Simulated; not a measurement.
**C₃H₉Ga: geometry relaxation (part 2 of 2)**

Continued. System: C₃H₉Ga. Method: RKS PBE0-D4/def2-TZVP.

Geometry of the input (Å):
```
H  0.4382  -1.6875  1.7415
C  -0.4005  -1.7022  1.0586
Ga -0.1618  0.5660  0.1867
C  -1.5047  0.4771  -1.2600
C  -0.2369  1.5406  1.8945
H  -1.3989  -1.5788  1.4611
H  -0.2872  -2.2371  0.1244
H  -1.4137  1.3579  -1.9019
H  -1.3745  -0.4072  -1.8864
H  -2.5167  0.4650  -0.8505
H  -0.2208  2.6175  1.7058
H  -1.1473  1.3136  2.4526
H  0.6288  1.2909  2.5096
```

Trajectory as extended XYZ, continued:
```
13
Properties=species:S:1:pos:R:3:forces:R:3 step=10 energy=-55626.59901
H     0.4879   -1.8106    1.7144   -0.0007  -0.0014   0.0002
C    -0.3770   -1.7169    1.0540    0.0019   0.0024   0.0004
Ga   -0.7025    0.1608    0.5306   -0.0027   0.0012   0.0006
C    -1.5067    0.5810   -1.2242    0.0008  -0.0003  -0.0015
C    -0.2933    1.6084    1.8120    0.0007   0.0045  -0.0007
H    -1.2450   -2.0933    1.6061   -0.0002  -0.0001  -0.0007
H    -0.2344   -2.3679    0.1893   -0.0003  -0.0006  -0.0001
H    -1.1926    1.5601   -1.5918   -0.0010  -0.0006  -0.0011
H    -1.2708   -0.1732   -1.9776   -0.0013  -0.0005   0.0009
H    -2.5972    0.6090   -1.1227    0.0021  -0.0002  -0.0003
H    -0.2994    2.5948    1.3449    0.0002  -0.0034   0.0037
H    -1.0423    1.6125    2.6112    0.0057  -0.0019  -0.0016
H     0.6772    1.4512    2.2898   -0.0052   0.0008   0.0002
13
Properties=species:S:1:pos:R:3:forces:R:3 step=11 energy=-55626.59892 accepted=F
H     0.4721   -1.8096    1.7354   -0.0081  -0.0019  -0.0042
C    -0.3797   -1.7191    1.0577    0.0025  -0.0021   0.0037
Ga   -0.7052    0.1574    0.5313    0.0032   0.0046  -0.0020
C    -1.5021    0.5819   -1.2257   -0.0105   0.0056  -0.0083
C    -0.2973    1.6077    1.8103    0.0110   0.0365   0.0342
H    -1.2576   -2.1010    1.5907    0.0069  -0.0007  -0.0045
H    -0.2161   -2.3674    0.1944   -0.0024   0.0021   0.0055
H    -1.1619    1.5507   -1.5992   -0.0071  -0.0137   0.0014
H    -1.2881   -0.1826   -1.9755   -0.0055   0.0059   0.0088
H    -2.5916    0.6418   -1.1212    0.0210  -0.0017  -0.0057
H    -0.3542    2.5977    1.3508    0.0047  -0.0484   0.0330
H    -1.0135    1.5792    2.6406    0.0510   0.0036  -0.0421
H     0.6991    1.4790    2.2463   -0.0667   0.0101  -0.0198
13
Properties=species:S:1:pos:R:3:forces:R:3 step=12 energy=-55626.59909
H     0.4795   -1.8098    1.7254   -0.0018  -0.0015  -0.0008
C    -0.3782   -1.7175    1.0555    0.0017   0.0013   0.0015
Ga   -0.7035    0.1597    0.5307   -0.0025   0.0031   0.0000
C    -1.5047    0.5811   -1.2252   -0.0005   0.0001  -0.0021
C    -0.2952    1.6083    1.8116    0.0003   0.0066   0.0005
H    -1.2515   -2.0972    1.5971    0.0012   0.0004  -0.0020
H    -0.2242   -2.3669    0.1915   -0.0006   0.0004   0.0011
H    -1.1774    1.5544   -1.5973   -0.0014  -0.0028  -0.0009
H    -1.2807   -0.1794   -1.9759   -0.0014   0.0003   0.0021
H    -2.5945    0.6257   -1.1218    0.0039  -0.0003  -0.0006
H    -0.3256    2.5967    1.3494    0.0006  -0.0069   0.0059
H    -1.0276    1.5962    2.6258    0.0084  -0.0019  -0.0040
H     0.6873    1.4644    2.2690   -0.0079   0.0012  -0.0007
13
Properties=species:S:1:pos:R:3:forces:R:3 step=13 energy=-55626.59772 accepted=F
H     0.4487   -1.8056    1.7645   -0.0279  -0.0018  -0.0224
C    -0.3828   -1.7179    1.0604    0.0044  -0.0244   0.0127
Ga   -0.7073    0.1581    0.5311   -0.0010   0.0011   0.0008
C    -1.4978    0.5805   -1.2294   -0.0359   0.0215  -0.0324
C    -0.3011    1.6080    1.8113    0.0261   0.0885   0.1170
H    -1.2751   -2.1098    1.5631    0.0301   0.0093  -0.0180
H    -0.1875   -2.3606    0.1985   -0.0061   0.0152   0.0271
H    -1.1226    1.5309   -1.6202   -0.0236  -0.0533   0.0130
H    -1.3173   -0.2045   -1.9681   -0.0108   0.0365   0.0309
H    -2.5850    0.6855   -1.1195    0.0711  -0.0062  -0.0122
H    -0.4189    2.6037    1.3689    0.0239  -0.1386   0.0847
H    -0.9737    1.5364    2.6796    0.1287   0.0229  -0.1448
H     0.7241    1.5111    2.1956   -0.1790   0.0292  -0.0564
13
Properties=species:S:1:pos:R:3:forces:R:3 step=14 energy=-55626.59520 accepted=F
H     0.4765   -1.8110    1.7289    0.0584   0.0123   0.0437
C    -0.3750   -1.7083    1.0567   -0.1037  -0.0696  -0.0793
Ga   -0.7048    0.1653    0.5287    0.0529   0.1263   0.0352
C    -1.5058    0.5782   -1.2321    0.0253  -0.0438   0.1172
C    -0.2924    1.6184    1.8176   -0.0377  -0.4622  -0.0875
H    -1.2548   -2.0866    1.5901    0.0158   0.0041   0.0054
H    -0.2245   -2.3573    0.1902    0.0106   0.0225   0.0279
H    -1.1772    1.5463   -1.6099    0.0156   0.0511  -0.0304
H    -1.2845   -0.1907   -1.9723    0.0107  -0.0276  -0.0455
H    -2.5934    0.6238   -1.1229   -0.0516   0.0104  -0.0109
H    -0.3283    2.5997    1.3641   -0.0056   0.2913  -0.0898
H    -1.0202    1.5796    2.6302   -0.0752   0.0526   0.0867
H     0.6883    1.4583    2.2665    0.0845   0.0326   0.0273
13
Properties=species:S:1:pos:R:3:forces:R:3 step=15 energy=-55626.59915
H     0.4766   -1.8090    1.7280   -0.0004  -0.0001   0.0001
C    -0.3786   -1.7158    1.0553   -0.0001   0.0004   0.0001
Ga   -0.7037    0.1616    0.5305   -0.0002   0.0006  -0.0001
C    -1.5043    0.5801   -1.2264   -0.0001  -0.0003  -0.0001
C    -0.2950    1.6088    1.8127    0.0001   0.0006   0.0001
H    -1.2538   -2.0964    1.5931   -0.0001   0.0001  -0.0006
H    -0.2217   -2.3643    0.1911    0.0004   0.0002   0.0002
H    -1.1745    1.5507   -1.6028    0.0001  -0.0007  -0.0007
H    -1.2835   -0.1842   -1.9740   -0.0004  -0.0003   0.0004
H    -2.5939    0.6285   -1.1223    0.0004   0.0003  -0.0001
H    -0.3312    2.5987    1.3549   -0.0005  -0.0007   0.0013
H    -1.0225    1.5904    2.6310    0.0015  -0.0008  -0.0001
H     0.6901    1.4666    2.2647   -0.0007   0.0005  -0.0005
13
Properties=species:S:1:pos:R:3:forces:R:3 step=16 energy=-55626.59928
H     0.4629   -1.8063    1.7439   -0.0029   0.0013  -0.0021
C    -0.3803   -1.7132    1.0560   -0.0031  -0.0059   0.0008
Ga   -0.7045    0.1641    0.5301    0.0006  -0.0001  -0.0002
C    -1.5026    0.5785   -1.2288   -0.0030  -0.0017  -0.0044
C    -0.2961    1.6095    1.8141   -0.0001  -0.0006   0.0169
H    -1.2642   -2.0993    1.5758    0.0050   0.0020  -0.0034
H    -0.2056   -2.3581    0.1922    0.0002   0.0030   0.0045
H    -1.1563    1.5385   -1.6178   -0.0002  -0.0050   0.0031
H    -1.2985   -0.1987   -1.9680   -0.0016   0.0055   0.0023
H    -2.5908    0.6489   -1.1215    0.0046   0.0010  -0.0011
H    -0.3623    2.6034    1.3686   -0.0007  -0.0060   0.0018
H    -1.0010    1.5670    2.6516    0.0092   0.0022  -0.0121
H     0.7031    1.4815    2.2397   -0.0079   0.0042  -0.0060
13
Properties=species:S:1:pos:R:3:forces:R:3 step=17 energy=-55626.59889 accepted=F
H     0.4348   -1.8019    1.7770   -0.0254   0.0020  -0.0226
C    -0.3838   -1.7112    1.0586   -0.0040  -0.0307   0.0136
Ga   -0.7072    0.1656    0.5303    0.0036  -0.0020  -0.0004
C    -1.4989    0.5765   -1.2323   -0.0226   0.0075  -0.0275
C    -0.2987    1.6101    1.8155    0.0019   0.0435   0.0904
H    -1.2844   -2.1085    1.5421    0.0325   0.0112  -0.0175
H    -0.1723   -2.3491    0.1968   -0.0041   0.0166   0.0268
H    -1.1180    1.5169   -1.6401   -0.0147  -0.0379   0.0153
H    -1.3280   -0.2216   -1.9590   -0.0078   0.0346   0.0236
H    -2.5839    0.6918   -1.1200    0.0444  -0.0017  -0.0090
H    -0.4286    2.6094    1.3899    0.0159  -0.0864   0.0456
H    -0.9565    1.5219    2.6911    0.0795   0.0207  -0.1011
H     0.7293    1.5156    2.1860   -0.0991   0.0225  -0.0371
13
Properties=species:S:1:pos:R:3:forces:R:3 step=18 energy=-55626.59942
H     0.4523   -1.8048    1.7567   -0.0028   0.0003  -0.0022
C    -0.3813   -1.7136    1.0571    0.0002  -0.0035   0.0030
Ga   -0.7055    0.1634    0.5305    0.0003  -0.0004   0.0004
C    -1.5017    0.5782   -1.2293   -0.0033  -0.0003  -0.0019
C    -0.2971    1.6094    1.8141   -0.0018   0.0026   0.0085
H    -1.2712   -2.1043    1.5629    0.0026   0.0009  -0.0026
H    -0.1918   -2.3557    0.1945    0.0001   0.0016   0.0023
H    -1.1419    1.5313   -1.6233   -0.0007  -0.0036   0.0014
H    -1.3101   -0.2051   -1.9654   -0.0007   0.0040   0.0023
H    -2.5884    0.6657   -1.1203    0.0054   0.0012  -0.0007
H    -0.3856    2.6040    1.3736    0.0012  -0.0082   0.0047
H    -0.9857    1.5529    2.6640    0.0080   0.0017  -0.0092
H     0.7117    1.4944    2.2207   -0.0085   0.0037  -0.0060
13
Properties=species:S:1:pos:R:3:forces:R:3 step=19 energy=-55626.59958
H     0.4370   -1.8041    1.7756   -0.0090   0.0006  -0.0073
C    -0.3825   -1.7148    1.0591   -0.0006  -0.0071   0.0050
Ga   -0.7073    0.1619    0.5315    0.0004   0.0018  -0.0014
C    -1.5000    0.5784   -1.2293   -0.0054  -0.0004  -0.0102
C    -0.2993    1.6095    1.8130    0.0006   0.0138   0.0243
H    -1.2811   -2.1128    1.5440    0.0099   0.0031  -0.0063
H    -0.1715   -2.3523    0.1977   -0.0013   0.0052   0.0082
H    -1.1212    1.5213   -1.6312   -0.0030  -0.0119   0.0059
H    -1.3266   -0.2140   -1.9603   -0.0036   0.0093   0.0047
H    -2.5844    0.6907   -1.1180    0.0114  -0.0003  -0.0020
H    -0.4189    2.6051    1.3810    0.0022  -0.0234   0.0097
H    -0.9633    1.5335    2.6813    0.0209   0.0038  -0.0228
H     0.7229    1.5132    2.1914   -0.0225   0.0054  -0.0078
13
Properties=species:S:1:pos:R:3:forces:R:3 step=20 energy=-55626.59948 accepted=F
H     0.4129   -1.8007    1.8023   -0.0244  -0.0008  -0.0224
C    -0.3850   -1.7134    1.0607    0.0010  -0.0265   0.0132
Ga   -0.7090    0.1630    0.5320   -0.0016  -0.0114   0.0022
C    -1.4981    0.5762   -1.2312   -0.0198   0.0125  -0.0240
C    -0.3009    1.6097    1.8144    0.0084   0.0451   0.0641
H    -1.2962   -2.1218    1.5141    0.0310   0.0111  -0.0167
H    -0.1422   -2.3441    0.2018   -0.0060   0.0152   0.0263
H    -1.0919    1.5027   -1.6465   -0.0153  -0.0309   0.0095
H    -1.3522   -0.2305   -1.9534   -0.0045   0.0277   0.0227
H    -2.5786    0.7246   -1.1161    0.0409  -0.0028  -0.0069
H    -0.4671    2.6063    1.3968    0.0159  -0.0651   0.0369
H    -0.9280    1.5032    2.7088    0.0578   0.0135  -0.0771
H     0.7400    1.5408    2.1520   -0.0834   0.0124  -0.0277
13
Properties=species:S:1:pos:R:3:forces:R:3 step=21 energy=-55626.59975
H     0.4240   -1.8025    1.7900   -0.0087   0.0002  -0.0076
C    -0.3836   -1.7144    1.0598    0.0000  -0.0086   0.0065
Ga   -0.7086    0.1621    0.5321    0.0024  -0.0028  -0.0008
C    -1.4994    0.5774   -1.2299   -0.0090   0.0016  -0.0081
C    -0.3000    1.6097    1.8136    0.0009   0.0150   0.0229
H    -1.2886   -2.1186    1.5273    0.0100   0.0031  -0.0069
H    -0.1548   -2.3479    0.2000   -0.0019   0.0058   0.0086
H    -1.1061    1.5114   -1.6385   -0.0038  -0.0100   0.0041
H    -1.3407   -0.2221   -1.9563   -0.0019   0.0090   0.0069
H    -2.5815    0.7088   -1.1167    0.0144   0.0004  -0.0022
H    -0.4424    2.6051    1.3884    0.0042  -0.0213   0.0108
H    -0.9454    1.5195    2.6943    0.0198   0.0034  -0.0233
H     0.7309    1.5273    2.1718   -0.0264   0.0043  -0.0108
13
Properties=species:S:1:pos:R:3:forces:R:3 step=22 energy=-55626.59992
H     0.4101   -1.8020    1.8055   -0.0105  -0.0002  -0.0100
C    -0.3844   -1.7150    1.0611    0.0018  -0.0109   0.0072
Ga   -0.7091    0.1613    0.5326   -0.0037  -0.0007   0.0019
C    -1.4987    0.5772   -1.2297   -0.0091   0.0008  -0.0097
C    -0.3012    1.6100    1.8132    0.0029   0.0153   0.0232
H    -1.2962   -2.1255    1.5098    0.0125   0.0052  -0.0085
H    -0.1370   -2.3442    0.2030   -0.0024   0.0064   0.0108
H    -1.0906    1.5021   -1.6450   -0.0046  -0.0112   0.0040
H    -1.3552   -0.2292   -1.9517   -0.0022   0.0105   0.0066
H    -2.5781    0.7283   -1.1146    0.0176  -0.0004  -0.0015
H    -0.4669    2.6049    1.3951    0.0058  -0.0240   0.0120
H    -0.9271    1.5056    2.7063    0.0214   0.0038  -0.0259
H     0.7381    1.5422    2.1502   -0.0295   0.0054  -0.0100
13
Properties=species:S:1:pos:R:3:forces:R:3 step=23 energy=-55626.60006
H     0.3887   -1.8007    1.8287   -0.0213   0.0002  -0.0206
C    -0.3857   -1.7158    1.0627   -0.0023  -0.0246   0.0140
Ga   -0.7130    0.1602    0.5348    0.0116  -0.0016  -0.0034
C    -1.4978    0.5763   -1.2297   -0.0207   0.0074  -0.0140
C    -0.3028    1.6103    1.8131    0.0036   0.0261   0.0372
H    -1.3071   -2.1369    1.4823    0.0277   0.0078  -0.0137
H    -0.1090   -2.3377    0.2076   -0.0071   0.0154   0.0226
H    -1.0665    1.4868   -1.6544   -0.0108  -0.0214   0.0079
H    -1.3779   -0.2399   -1.9453   -0.0021   0.0182   0.0159
H    -2.5726    0.7582   -1.1120    0.0309  -0.0021  -0.0067
H    -0.5030    2.6038    1.4054    0.0108  -0.0394   0.0222
H    -0.8984    1.4861    2.7248    0.0337   0.0099  -0.0440
H     0.7487    1.5650    2.1178   -0.0541   0.0040  -0.0174
13
Properties=species:S:1:pos:R:3:forces:R:3 step=24 energy=-55626.60022
H     0.3819   -1.8014    1.8353   -0.0166   0.0003  -0.0176
C    -0.3863   -1.7163    1.0633    0.0030  -0.0211   0.0116
Ga   -0.7111    0.1598    0.5343   -0.0088   0.0012   0.0044
C    -1.4974    0.5766   -1.2293   -0.0136   0.0024  -0.0174
C    -0.3035    1.6105    1.8126    0.0066   0.0237   0.0351
H    -1.3100   -2.1402    1.4743    0.0218   0.0109  -0.0131
H    -0.1014   -2.3364    0.2097   -0.0051   0.0114   0.0178
H    -1.0603    1.4824   -1.6578   -0.0080  -0.0173   0.0066
H    -1.3844   -0.2426   -1.9424   -0.0021   0.0159   0.0107
H    -2.5705    0.7670   -1.1110    0.0272  -0.0026  -0.0011
H    -0.5141    2.6036    1.4096    0.0094  -0.0339   0.0142
H    -0.8896    1.4803    2.7294    0.0279   0.0045  -0.0390
H     0.7506    1.5725    2.1078   -0.0417   0.0047  -0.0120
13
Properties=species:S:1:pos:R:3:forces:R:3 step=25 energy=-55626.60052
H     0.3647   -1.8019    1.8519   -0.0101   0.0020  -0.0112
C    -0.3871   -1.7168    1.0643    0.0034  -0.0136   0.0097
Ga   -0.7118    0.1593    0.5353   -0.0065   0.0002   0.0031
C    -1.4966    0.5761   -1.2289   -0.0078  -0.0025  -0.0151
C    -0.3047    1.6108    1.8124    0.0020   0.0183   0.0273
H    -1.3172   -2.1473    1.4526    0.0121   0.0062  -0.0085
H    -0.0809   -2.3315    0.2145   -0.0033   0.0070   0.0085
H    -1.0437    1.4697   -1.6662   -0.0036  -0.0093   0.0058
H    -1.4022   -0.2500   -1.9364   -0.0009   0.0103   0.0080
H    -2.5647    0.7889   -1.1080    0.0145  -0.0004  -0.0004
H    -0.5404    2.6017    1.4196    0.0051  -0.0200   0.0050
H    -0.8673    1.4659    2.7408    0.0163   0.0015  -0.0245
H     0.7557    1.5907    2.0842   -0.0212   0.0004  -0.0077
13
Properties=species:S:1:pos:R:3:forces:R:3 step=26 energy=-55626.60074
H     0.3293   -1.8010    1.8856   -0.0241  -0.0009  -0.0275
C    -0.3887   -1.7175    1.0663   -0.0026  -0.0340   0.0121
Ga   -0.7154    0.1582    0.5383   -0.0053  -0.0040   0.0016
C    -1.4960    0.5745   -1.2277   -0.0203   0.0103  -0.0248
C    -0.3074    1.6117    1.8127    0.0155   0.0277   0.0424
H    -1.3307   -2.1646    1.4065    0.0402   0.0148  -0.0152
H    -0.0369   -2.3188    0.2234   -0.0111   0.0182   0.0304
H    -1.0086    1.4424   -1.6814   -0.0157  -0.0272   0.0115
H    -1.4395   -0.2659   -1.9229   -0.0024   0.0255   0.0181
H    -2.5538    0.8352   -1.1032    0.0387  -0.0074  -0.0079
H    -0.5905    2.5977    1.4374    0.0125  -0.0382   0.0191
H    -0.8235    1.4400    2.7639    0.0290   0.0125  -0.0488
H     0.7655    1.6239    2.0369   -0.0544   0.0027  -0.0109
13
Properties=species:S:1:pos:R:3:forces:R:3 step=27 energy=-55626.60096
H     0.3275   -1.8012    1.8863   -0.0101   0.0003  -0.0129
C    -0.3890   -1.7177    1.0664   -0.0020  -0.0145   0.0089
Ga   -0.7164    0.1581    0.5388   -0.0009  -0.0011   0.0006
C    -1.4962    0.5747   -1.2277   -0.0115   0.0021  -0.0110
C    -0.3072    1.6118    1.8128    0.0036   0.0131   0.0224
H    -1.3302   -2.1658    1.4051    0.0169   0.0059  -0.0083
H    -0.0356   -2.3182    0.2244   -0.0043   0.0082   0.0120
H    -1.0078    1.4411   -1.6818   -0.0055  -0.0118   0.0056
H    -1.4404   -0.2658   -1.9220   -0.0004   0.0110   0.0072
H    -2.5531    0.8365   -1.1044    0.0173  -0.0019  -0.0031
H    -0.5921    2.5971    1.4391    0.0069  -0.0182   0.0077
H    -0.8208    1.4396    2.7642    0.0143   0.0055  -0.0225
H     0.7651    1.6254    2.0349   -0.0244   0.0013  -0.0068
13
Properties=species:S:1:pos:R:3:forces:R:3 step=28 energy=-55626.60109
H     0.3215   -1.8016    1.8909   -0.0005   0.0002   0.0006
C    -0.3894   -1.7182    1.0669   -0.0001   0.0002   0.0002
Ga   -0.7188    0.1576    0.5405    0.0003   0.0000   0.0003
C    -1.4967    0.5743   -1.2269   -0.0006  -0.0002   0.0001
C    -0.3080    1.6122    1.8131   -0.0004   0.0001   0.0000
H    -1.3309   -2.1708    1.3968   -0.0003  -0.0008  -0.0008
H    -0.0281   -2.3146    0.2259    0.0008   0.0005  -0.0003
H    -1.0017    1.4356   -1.6827    0.0010  -0.0004   0.0002
H    -1.4464   -0.2677   -1.9191   -0.0007  -0.0005   0.0000
H    -2.5510    0.8448   -1.1050    0.0003   0.0008  -0.0002
H    -0.5985    2.5960    1.4414   -0.0009  -0.0001   0.0003
H    -0.8134    1.4384    2.7675    0.0006   0.0002   0.0006
H     0.7652    1.6298    2.0267    0.0006   0.0002  -0.0010
```

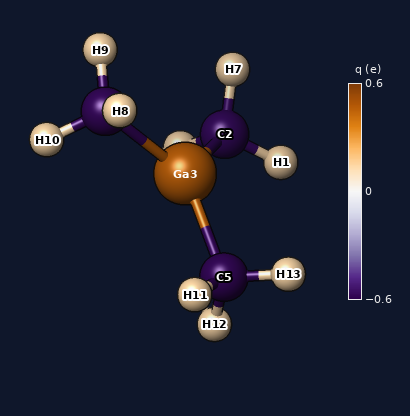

**Figure 1.** Mulliken charges, as the colour of each atom (ball-and-stick view, seen at a tilt; atoms are numbered from 1 in the order of the input; Mulliken charges depend strongly on the basis). By element: H +0.14, C −0.57 and Ga +0.46 e.

Summary:

| quantity | value |
| --- | --- |
| outcome | converged |
| total energy | −55626.6011 eV |
| mean-field energy | −55626.4113 eV |
| dispersion energy | −0.1898 eV |
| SCF solution under orbital rotations | stable |
| largest force (length of the vector) at the end | 0.001 eV/Å |
| dipole moment | 0.02 D |
| wall time | 28 s (CPU time 44 s) |
| peak memory | 0.9 GiB |

Hardware: one NVIDIA H100 GPU, with 4 threads of AMD EPYC 7R13. The host and GPU were shared with other jobs. The program was a development build.
